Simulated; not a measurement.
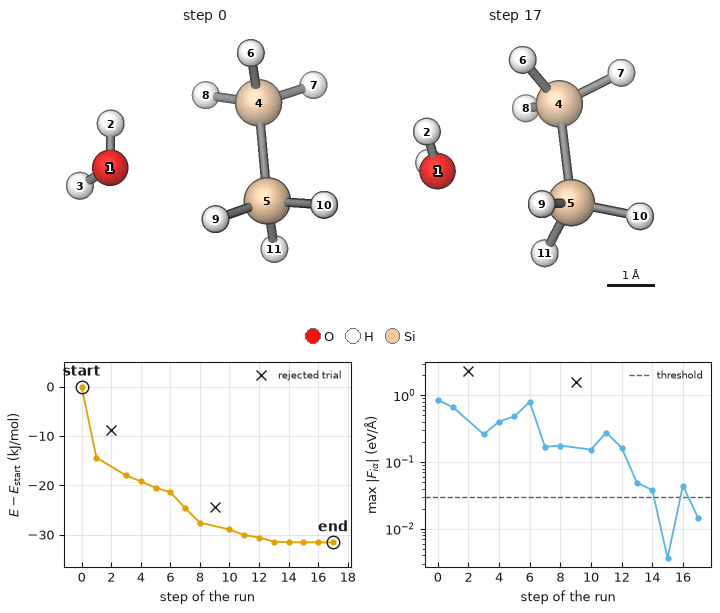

First and last geometry of a relaxation of Si₂H₈O (coarse preliminary run), with the history of the run. A ball-and-stick model, seen at a tilt.

All numbers below come from an electronic-structure code, RKS PBE-D4/def2-SVP. Set-up: force threshold 0.03 eV/Å; at most 250 steps.

> Read the history and describe the run.

It converged. After 15 accepted moves (17 points after the start) the energy has fallen by 31.5 kJ/mol. The largest force component goes from 0.86 to 0.014 eV/Å. The line search rejected the trial steps at points 2, 9 of the run, counted from 0. The largest move after the best rigid fit is that of H3, 1.07 Å. By element the largest moves are H 1.07 Å, O 0.39 Å, Si 0.20 Å. Among the contacts that change: Si4–Si5 2.303 → 2.355 Å, Si5–H9 1.458 → 1.503 Å, Si4–H6 1.468 → 1.509 Å, Si5–H11 1.468 → 1.503 Å. Bond angles that change, for instance: H2–O1–H3 107.3° → 102.8°, Si4–Si5–H9 114.9° → 111.1°, Si5–Si4–H8 114.8° → 111.7°. Among other motions, groups turn about Si4–Si5 by about 55°. Cost: 8 s on 4 threads of Intel Xeon 6975P-C (shared host).

Limits of the set-up: the start holds two separate molecules, 2.6 Å apart at their closest, whose relative position is a soft coordinate.
